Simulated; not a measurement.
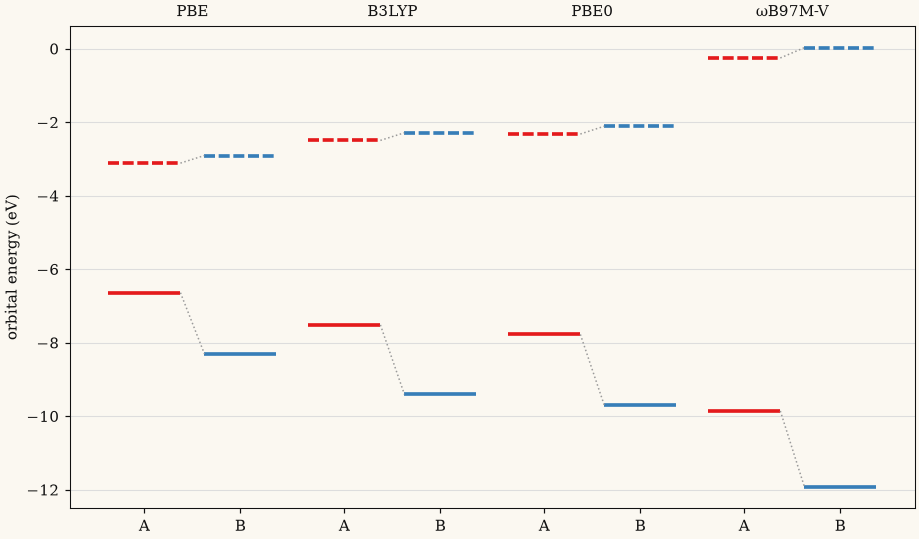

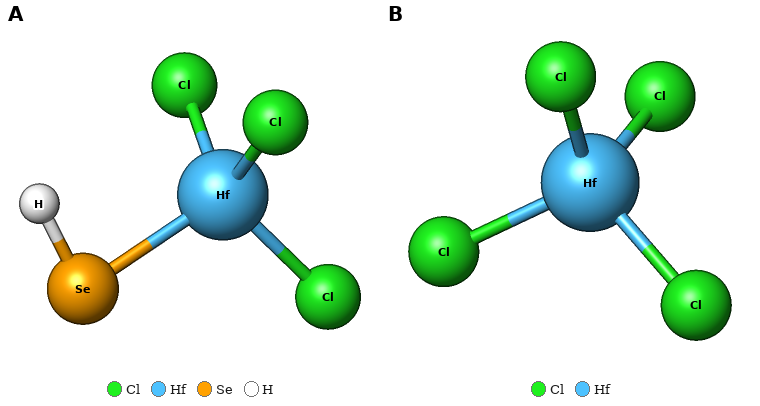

One change: A, HfHSeCl₃ (SMILES [Cl][Hf]([Cl])([Cl])[SeH]), becomes B, HfCl₄ (SMILES [Cl][Hf]([Cl])([Cl])[Cl]). SeH on Hf is replaced by Cl. HOMO (solid) and LUMO (dashed) computed in def2-TZVPP at PBE0-D4/def2-TZVP geometries, both minima by their frequencies, gas phase. Empty levels above zero depend strongly on the basis.

What does the change do to HOMO and LUMO?

PBE: the HOMO falls by 1.66 eV, the LUMO rises by 0.21 eV, and the separation goes from 3.53 to 5.40 eV. B3LYP: the HOMO falls by 1.89 eV, the LUMO rises by 0.21 eV, and the separation goes from 5.02 to 7.12 eV. PBE0: the HOMO falls by 1.93 eV, the LUMO rises by 0.21 eV, and the separation goes from 5.45 to 7.60 eV. ωB97M-V: the HOMO falls by 2.06 eV, the LUMO rises by 0.28 eV, and the separation goes from 9.61 to 11.94 eV.

Do the functionals agree on the effect?

They agree on the direction for both levels; the HOMO shift lies between −2.06 and −1.66 eV and the LUMO shift between 0.21 and 0.28 eV, while the separations themselves differ by up to 6.5 eV between functionals.

Caveats: core potentials past krypton; spin-orbit coupling is left out, and with Hf it can shift these values.
